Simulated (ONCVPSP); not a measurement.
Run report: Ce, pseudopotential generation

- system: cerium (Ce, Z = 58), core [Kr] 4d10, reference valence 4f1 5s2 5p6 5d1 6s1.5 (an ion of charge +0.5), valence charge 12.
- method: ONCV potential, PBE, scalar-relativistic, made with ONCVPSP 4.0.1

**What the run reported**

```tsv
quantity	value
outcome	ended with an error
hardware	1 CPU thread, shared host
```

**What went wrong**

The generator stopped with the message “ERROR pspot: first pseudo wave function has node, program will stop”. In words: the optimised pseudo-wave of the first projector has a node, so the radial equation cannot be inverted for a potential. It was at work on the s channel when it stopped.

**Input file**
```
# ATOM AND REFERENCE CONFIGURATION
# atsym  z   nc   nv     iexc    psfile
  Ce 58.00    9    5        4      upf
#
#   n    l    f
    1    0    2.00
    2    0    2.00
    2    1    6.00
    3    0    2.00
    3    1    6.00
    3    2   10.00
    4    0    2.00
    4    1    6.00
    4    2   10.00
    4    3    1.00
    5    0    2.00
    5    1    6.00
    5    2    1.00
    6    0    1.50
#
# PSEUDOPOTENTIAL AND OPTIMIZATION
# lmax
    3
#
#   l,   rc,      ep,       ncon, nbas, qcut
    0    2.00    0.00    3    8    7.10
    1    3.00    0.00    4    8    5.20
    2    3.50    0.00    4    8    5.40
    3    1.80    0.00    3    7    7.80
#
# LOCAL POTENTIAL
# lloc, lpopt,  rc(5),   dvloc0
    4    5    1.65   -1.00
#
# VANDERBILT-KLEINMAN-BYLANDER PROJECTORs
# l, nproj, debl
    0    3    3.40
    1    1    0.50
    2    1    1.90
    3    2    3.20
#
# MODEL CORE CHARGE
# icmod, fcfact, rcfact
    1    0.45    0.00
#
# LOG DERIVATIVE ANALYSIS
# epsh1, epsh2, depsh
   -3.00    5.00    0.02
#
# OUTPUT GRID
# rlmax, drl
    6.00    0.01
#
# TEST CONFIGURATIONS
# ncnf
    4
# nvcnf
#   n    l    f
    5
    4    3    1.00
    5    0    2.00
    5    1    6.00
    5    2    1.00
    6    0    2.00
#
    5
    4    3    1.00
    5    0    2.00
    5    1    6.00
    5    2    1.00
    6    0    1.00
#
    5
    4    3    1.00
    5    0    2.00
    5    1    6.00
    5    2    1.00
    6    0    0.00
#
    5
    4    3    1.00
    5    0    1.00
    5    1    6.00
    5    2    1.00
    6    0    2.00
#
```

Run as:
```bash
oncvpsp.x < Ce.dat > Ce.out
```

**The program's output (extracts)**
```
ONCVPSP  (Optimized Norm-Conservinng Vanderbilt PSeudopotential)
scalar-relativistic version 4.0.1

#   n    l    f        energy (Ha)
    1    0    2.00    -1.4800454E+03
    2    0    2.00    -2.3706306E+02
    2    1    6.00    -2.1231603E+02
    3    0    2.00    -5.1129313E+01
    3    1    6.00    -4.3260034E+01
    3    2   10.00    -3.2085659E+01
    4    0    2.00    -1.0428592E+01
    4    1    6.00    -7.8600765E+00
    4    2   10.00    -4.1639528E+00
    4    3    1.00    -3.0124056E-01
    5    0    2.00    -1.5951947E+00
    5    1    6.00    -9.5692692E-01
    5    2    1.00    -2.0955541E-01
    6    0    1.50    -2.2229382E-01

Reference configufation results
  iterations    28
  all-electron total energy (Ha)   -8.86036670D+03

Begin loop to  construct optimized pseudo wave functions
and semi-local pseudopoentials for all angular momenta

   Wellstate for l =  0  n =  8
     eigenvalue =   3.1777
     asymptotic potential =   3.6777
     half-point radius =  3.7693

Calculating optimized projector #   1

 for l=   0

    Fraction of norm inside rc  0.844252
    Optimizing pswf for qcut=   7.11 a_B^-1,  ecut=  25.28 Ha
    Residual kinetic energy error=  3.86D-08 Ha
 ERROR pspot:  first pseudo wave function has node,          program will stop
 ERROR pspot: try changing psp parameters for this l
```

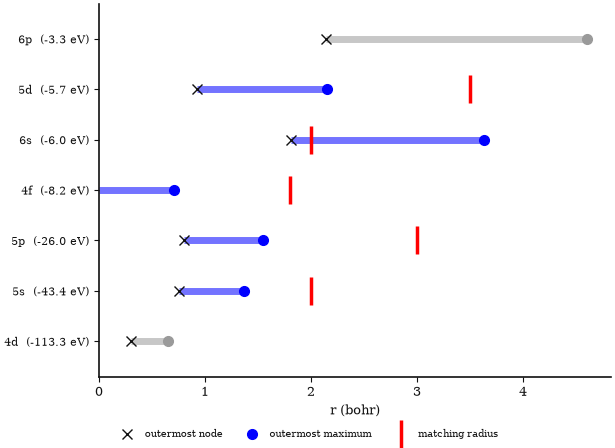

**Figure 1.** Outer shells of the all-electron reference atom: each bar runs from the outermost node (or the nucleus) to the outermost maximum of u(r); the tick is the radius chosen for the pseudo-wave. Shells without a tick have no pseudo-wave of their own. Levels, nodes and maxima are from ld1.x, scalar-relativistic.

- Radii against the shells: 5s: 2.00 bohr, outside the maximum; 5p: 3.00 bohr, outside the maximum; 4f: 1.80 bohr, outside the maximum; 6s: 2.00 bohr, between node and maximum; 5d: 3.50 bohr, outside the maximum.

The ONCVPSP run behind this lasted 0.21 s of wall time on one thread (processor not recorded).
